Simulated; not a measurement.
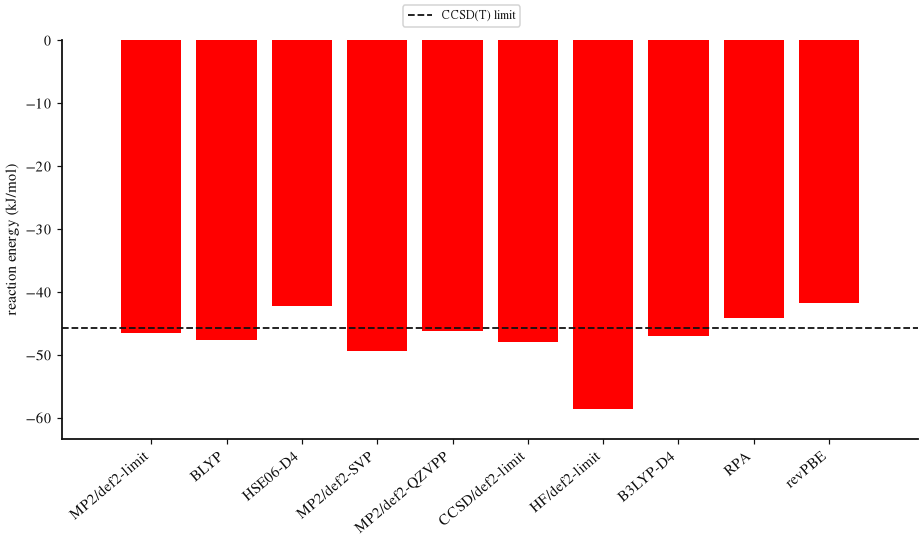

Electronic reaction energy of AlSiH₅S ([SiH3][AlH][SH]) + HCl (Cl) → AlSiH₄Cl ([SiH3][AlH][Cl]) + H₂S (S) (SMILES in brackets) at several levels (functionals in def2-TZVPP unless a basis is named), isolated molecules at PBE0-D4 triple-zeta geometries, minima by their frequencies, no zero-point or thermal terms. The line is frozen-core CCSD(T) at the basis limit (MP2 extrapolated from triple and quadruple zeta, plus CCSD(T) less MP2 in a smaller set). RPA holds a correlation term that converges slowly with the basis, so part of the distance to the limit is basis error. No dispersion term is added to BLYP and revPBE. The distance of MP2/def2-SVP and MP2/def2-QZVPP to the limit includes basis error.

### What do zero-point energy and temperature add?

Zero-point change 0.5 kJ/mol; at 298.15 K and 1 bar the CCSD(T) limit plus thermal terms gives an enthalpy of reaction of −45.6 and a free energy of −50.3 kJ/mol (harmonic PBE0-D4 modes, ideal gas).

### Which level comes closest to the line (CCSD(T) limit), and which misses most?

Closest MP2/def2-QZVPP (−46.2 kJ/mol), against −45.8 kJ/mol; farthest HF/def2-limit (−58.6 kJ/mol).
